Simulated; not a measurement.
# The network of 85GeO₂–15Al₂O₃ (mol %) glass

An 85GeO₂–15Al₂O₃ (mol %) glass at 3.77 g/cm³. 86 atoms were held at 4000 K as a melt, then quenched to 300 K at 25 K/ps, with the pair potential of Pedone and co-workers (2006). After that the atoms were relaxed with LDA in the fixed cell. At this density LDA finds a pressure of −3.5 GPa: the cell would rather shrink.

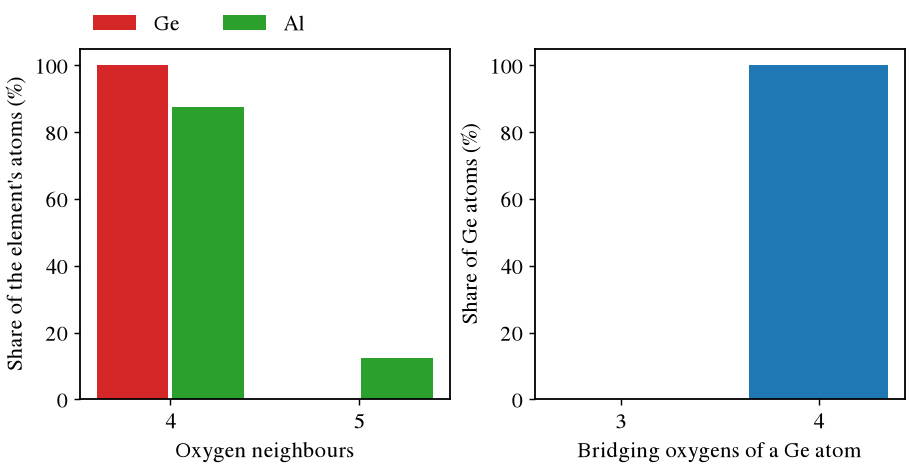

All 22 Ge atoms have four oxygen neighbours. Of the 8 Al atoms 7 have four oxygen neighbours and 1 has five. An oxygen bridges where it is bound to two or more Ge or Al atoms: all 56 oxygens do. On average a Ge atom has 4.00 bridging oxygens. Of the 73 pairs of neighbouring units (each a Ge or Al atom with its oxygens), 72 share a corner and 1 an edge.

Unless a measurement is named, the values are calculated.

The run (relaxation of atoms, LDA, Al4Ge11O28, 86 atoms, k-mesh 1×1×1, cutoff 420 eV) took 2.1 min on 4 threads of Arm Neoverse V2, shared host.
